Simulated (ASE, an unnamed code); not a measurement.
# Convergence of a linear-scaling basis for rutile SnO2, size series (72 atoms), part 2 of 2

Wanted: errors and times of a linear-scaling basis for rutile SnO2, size series (72 atoms). A setting counts as converged where the r.m.s. difference of forces stays under 1 % of the r.m.s. force.

unnamed code; Kohn-Sham DFT, PBE, PAW (set soft_2), plane waves.

The cell: 24 Sn and 48 O. The Brillouin zone is sampled at Γ only, in a cell whose shortest periodic width is 9 Å.

So far. Step 2 (Plane-wave single point): Mean Löwdin charges: O -0.81, Sn +1.76 e (they miss 0.51 % of the electrons, so they add up to more than the cell's charge). The largest share in the top eV of filled states is O p (99 % of the projected weight), and in the lowest eV of empty states Sn s (65 % of the projected weight).

## Step 3: Distances and neighbours

These statistics describe the geometry on which the runs were made.

Density 7.00 g/cm³, 11.92 Å³ an atom.

Pair distribution functions g(r), in bins of 0.2 Å:

```csv
r (Å),total,O-O,O-Sn,Sn-Sn
2.00,4.41,0.00,9.90,0.00
2.20,0.00,0.00,0.00,0.00
2.40,0.00,0.00,0.00,0.00
2.60,0.48,1.07,0.00,0.00
2.80,0.00,0.00,0.00,0.00
3.00,2.96,6.65,0.00,0.00
3.20,0.94,1.41,0.00,2.82
3.40,0.54,1.21,0.00,0.00
3.60,0.99,0.00,2.23,0.00
3.80,1.80,0.00,2.00,8.20
4.00,0.00,0.00,0.00,0.00
4.20,1.97,1.25,3.19,0.00
4.40,0.00,0.00,0.00,0.00
4.60,0.88,1.30,0.67,0.00
4.80,1.94,1.27,2.44,2.55
5.00,1.49,2.21,1.15,0.00
5.20,0.23,0.52,0.00,0.00
5.40,0.88,1.97,0.00,0.00
5.60,0.80,0.00,1.80,0.00
5.80,1.53,1.74,0.00,6.83
6.00,1.43,1.59,1.62,0.00
6.20,0.67,0.00,1.49,0.00
6.40,0.55,0.35,0.70,0.70
6.60,0.71,0.64,0.64,1.27
6.80,0.82,1.84,0.00,0.00
7.00,0.77,0.00,1.73,0.00
7.20,1.10,0.82,1.67,0.00
7.40,2.08,2.09,2.08,2.06
```

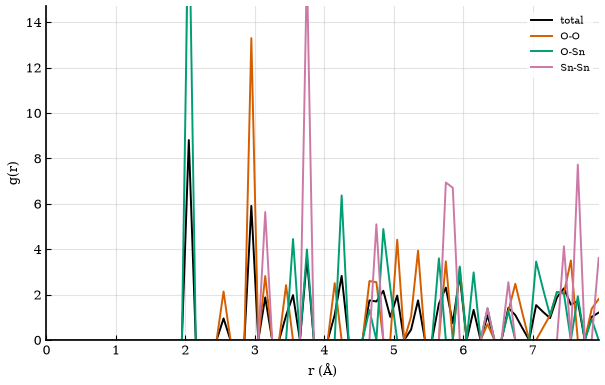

Pair distribution functions, with peaks cut at 14.

Bonds by pair of elements; cutoffs follow the first minimum of g(r), held within bounds set by covalent radii, and pairs that aren't listed don't count as bonded:

```csv
pair A-B,cutoff (Å),bonds,mean length (Å),spread (Å),shortest (Å),B about A,A about B
O-Sn,2.48,144,2.05,0.002,2.05,3,6
```

How many atoms have how many bonded neighbours:

```csv
element,mean,3,6
O,3,48,0
Sn,6,0,24
```

Bond angles, per cent of each kind in bins of 5°:

```csv
angle (°),O-Sn-O,Sn-O-Sn
75–80,13.3,0.0
80–85,0.0,0.0
85–90,10.0,0.0
90–95,43.3,0.0
95–100,0.0,0.0
100–105,13.3,33.3
105–110,0.0,0.0
110–115,0.0,0.0
115–120,0.0,0.0
120–125,0.0,0.0
125–130,0.0,66.7
130–135,0.0,0.0
135–140,0.0,0.0
140–145,0.0,0.0
145–150,0.0,0.0
150–155,0.0,0.0
155–160,0.0,0.0
160–165,0.0,0.0
165–170,0.0,0.0
170–175,0.0,0.0
175–180,20.0,0.0
```

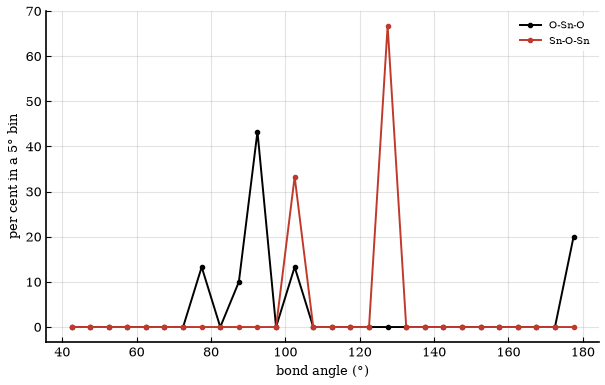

Distributions of the most common bond angles.

Bond angles (no mean is given where the spread exceeds 20°):

```csv
angle,count,mean (°),spread (°)
O-Sn-O,360,-,-
Sn-O-Sn,144,120,12.8
```

Rings of the network by King's shortest-path rule, up to 12 atoms, one path for each pair of neighbours; H, halogens, alkali and alkaline-earth atoms are left out, and the last column divides by all other atoms, bonded or not:

```csv
ring size (atoms),rings,per network atom
4,24,0.333
6,96,1.33
8,66,0.917
```

By these cutoffs all O atoms have 3 and all Sn atoms have 6 bonded neighbours. Rings of 6 atoms are the most common (52 % of those counted); sizes run from 4 to 8.

The surroundings of O3, which bears the longest force, nearest first, numbered as they follow in the input and with coordinates relative to it.

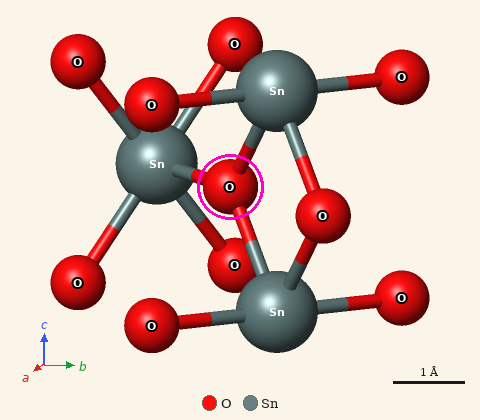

The atoms of the table, within 2.9 Å (arrows a, b, c point along x, y, z); some may hide others; the central atom is ringed.

```csv
atom,x,y,z,distance (Å),bonds,Löwdin charge (e),Fx,Fy,Fz (eV/Å)
O3,0.00,0.00,0.00,0.00,3,-0.81,-0.178,-0.178,0.000
Sn14,0.91,0.91,-1.59,2.05,6,1.76,0.000,0.000,0.000
Sn2,0.91,0.91,1.59,2.05,6,1.76,0.000,0.000,0.000
Sn1,-1.45,-1.45,0.00,2.06,6,1.76,0.000,0.000,0.000
O4,1.83,1.83,0.00,2.59,3,-0.81,0.178,0.178,0.000
O5,-0.54,2.37,1.59,2.91,3,-0.81,0.178,-0.178,0.000
O17,-0.54,2.37,-1.59,2.91,3,-0.81,0.178,-0.178,0.000
O18,2.37,-0.54,-1.59,2.91,3,-0.81,-0.178,0.178,0.000
O6,2.37,-0.54,1.59,2.91,3,-0.81,-0.178,0.178,0.000
O35,-0.54,-2.37,-1.59,2.91,3,-0.81,0.178,-0.178,0.000
O54,-2.37,-0.54,-1.59,2.91,3,-0.81,-0.178,0.178,0.000
O23,-0.54,-2.37,1.59,2.91,3,-0.81,0.178,-0.178,0.000
O42,-2.37,-0.54,1.59,2.91,3,-0.81,-0.178,0.178,0.000
```

The column of bonds counts only the pairs O-Sn within 2.48 Å; other neighbours, such as metal atoms beside each other in a compound, aren't counted, and periodic images can show an atom twice.

## Step 4: Support functions medium

The cell is solved in localised support functions. Besides, the program derives a nominal cutoff of 464 eV for this run, against the reference's 420.

This step: Kohn-Sham DFT, PBE, PAW (set soft_2), localised support functions (medium) (unnamed code).

The input, input.yaml:

```yaml
crystal:
  lattice:
    - [9.474, 0.0, 0.0]
    - [0.0, 9.474, 0.0]
    - [0.0, 0.0, 9.558]
  atoms:
    [... the 72 atom lines of step 2 ...]
kpoints:
  mp_grid: { grid: [1, 1, 1] }
hamiltonian:
  xc: pbe
scf:
  occupations: { method: fixed }
  eigensolver: { kind: { support_functions: { accuracy: medium } } }
  max_iter: 150
output:
  forces: true
  eigenvalues: true
```

Command:

```
$ dft run input.yaml --threads 8 --pin off --max-ram 15872MiB --backend cpu --events-out ev --progress --plain --runs-dir out
```

Numbers of over 12 decimals in the logs are rounded to 6 here.

The log of the run:

```text
Warning: scf.eigensolver.kind.support_functions: disabling space-group detection — the functions' gradient is summed over unrotated k-points, so no spatial operation reduces the k-mesh or symmetrises the density; time reversal is kept, so that k and −k are solved as one point where they differ and the mesh holds both, and exact exchange and, on two spinor components, a DFT+U term hold to it where the run has them: [...]
Warning: basis.ecutwfc = 464 eV, auto-derived: no grid that the accuracy of the support functions lays serves the files at the lower one that their records recommend; a deck with other species or settings can derive another value
settings of this run that can trade accuracy for cost: scf.eigensolver.kind.support_functions [...]
[...]
Crystal: 72 atoms, lattice volume = 857.894 Å³
Basis set: ecut = 464 eV, 19493 PW (Γ), exchange–correlation on 144×144×144 points (8 copies of the dense FFT grid, shifted against one another)
Bands: 375, of which v1, the nominal top of the filled ones, is band 312 counted from 1 (311 counted from 0)
Symmetry: 1 space group operations
k-points: 1
[...]
SCF iter   1: F=—  HF=-171732.065470 eV  |F-HF|=—  |Δ(HF+E_count)|=         —  Δρ=1.13e-1  dr2=7.07e1  ethr=1.00e-1
[...]
SCF iter  10: F=—  HF=-171813.391898 eV  |F-HF|=—  |Δ(HF+E_count)|=   3.11e-3  Δρ=3.21e-5  dr2=5.35e-6  ethr=3.56e-9  κ⁻¹=3.8e-7(r=7)
SCF iter  11: F=-171813.394271 eV  HF=-171813.394271 eV  |F-HF|=6.74e-8  |Δ(HF+E_count)|=   2.37e-3  Δρ=6.92e-6  dr2=4.68e-7  ethr=8.57e-10
SCF 1 converged in 11 iterations: F = -171813.421125 eV  dr2 = 4.68e-7
[...]
SCF converged after 11 iterations
Stability not checked: this state was not tested for a lower state beside it, because the mixer in use, unlike msr1, does not test its closes by its own steps (another_mixer; see scf.mixing.algorithm and scf.lower_state_search)
Free energy (F): -171813.421125 eV
[...]
Internal energy: -171813.421125 eV  (E = F + TS)
E sigma→0 (E₀):  -171813.421125 eV
Fermi energy:    9.554299 eV
[...]
Σ components = -171813.421125   (vs F -171813.421125, Δ=0.00e0)
--- Forces (eV/Å), atoms counted from 1 ---
  atom   1  Sn     0.00002250     0.00002250     0.00024305
  atom   2  Sn     0.00007328     0.00007328    -0.00118081
  atom   3  O     -0.17636276    -0.17636276    -0.00009115
  atom   4  O      0.17639758     0.17639758    -0.00014928
[...]
atom  72  O     -0.17649463     0.17631144     0.00064076
  max |Σ_I F_I| component: 1.35e-3 eV/Å
--- Band table (eV) ---
[...]
```

The job ended after 49 s (8 threads of Arm Neoverse V1, shared host; peak memory 3.1 GiB).

The program notes that the band table was not solved further than the SCF left it and it switched symmetry off.

Keys that differ from the reference: support_functions.accuracy = "medium" and scf.max_iter = 150.

Forces differ from the reference by 1.0 meV/Å r.m.s., 0.84 % of their size, within a tolerance of 1 %; the energy by -6.9 meV/atom. It took 49 s and 11 cycles; the reference's time can't be set against it, since the two runs asked for unlike analyses.

## Step 5: Cost against change

Each row is set against the plane-wave reference (Kohn-Sham DFT, PBE, PAW (set soft_2), plane waves; r.m.s. force component 0.118 eV/Å). Energies are set beside the reference only for runs with its functional, potentials and electron count. Times are for 8 threads of Arm Neoverse V1, shared host. The reference's time includes the DOS, the stress and grids, which some other runs skip.

```csv
run,"Δ force, r.m.s. (meV/Å)",share of r.m.s. force (%),Δ energy (meV/atom),Δ gap (eV),cycles,time,host memory (GiB)
reference,-,-,-,-,6,7.8 s,1.2
support functions medium,1.00,0.845,-6.85,0.0018,11,49 s,3.1
```

## Step 6: Results

| Property | Result |
| --- | --- |
| free energy per atom | -2386.2907 eV/atom |
| density | 7.001 g/cm³ |
| pressure | 10.89 GPa |
| r.m.s. force component | 0.1184 eV/Å |
| gap (highest filled to lowest empty level) | 1.273 eV |
| wall time of the 2 DFT runs | 56 s |

**Reading.** Against plane waves at 420 eV, the forces differ by 1.0 meV/Å (0.84 %) with support functions medium. At 72 atoms the run with support functions medium takes roughly 6.2 times the time of plane waves (whose run also made extra analyses, so the like-for-like ratio is larger), in 11 SCF cycles against 6. In energy the support functions at preset levels lie below plane waves at 420 eV. Their grid holds more waves than that cutoff, so part of the difference is likely the reference's own basis error.

The highest filled and lowest empty levels differ by 1.27 eV at Γ alone; the mesh holds the band edges only if they fold onto it, so the gap at this level can be narrower or closed, while semilocal functionals tend to narrow gaps against experiment. By these cutoffs all O atoms have 3 and all Sn atoms have 6 bonded neighbours.

Caveats: The geometry was built by rule and isn't relaxed at this level: its force components are 0.12 eV/Å r.m.s. The stress is far from hydrostatic: its diagonal is 9.8, 9.8, 13.1 GPa, compression counted positive. The pressure of 11 GPa means that a free cell would grow at this level.

[Logs are printed without paths, hosts, clocks, repeated set-up lines and the standing remarks that a program may print on its own settings, such as how far it seeks lower states.]

[Hosts, paths, dates, database ids (printed as entryN), source tags and the programs' standing remarks are cut or masked in the printed files.]
